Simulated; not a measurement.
# Atomic motion in the optical modes of SiGe

SiGe in the orthorhombic space group Pmma. Drawn is one of the zone-centre modes. The arrows give direction and relative size of each atom's displacement. Modes computed with LDA by linear response, at the computed lattice constants.

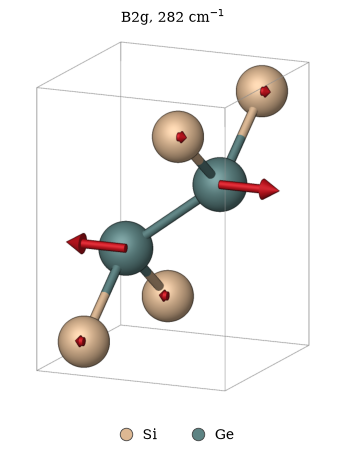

The B2g mode at 282 cm⁻¹: Ge has 99 % of the kinetic energy.

This is a hypothetical crystal: its structure was drawn up for calculations, not measured.

The run (DFPT phonons, LDA, SiGe, 4 atoms, k-mesh 8×8×6, cutoff 420 eV) took 21 s on 4 threads of Arm Neoverse V1, shared host.
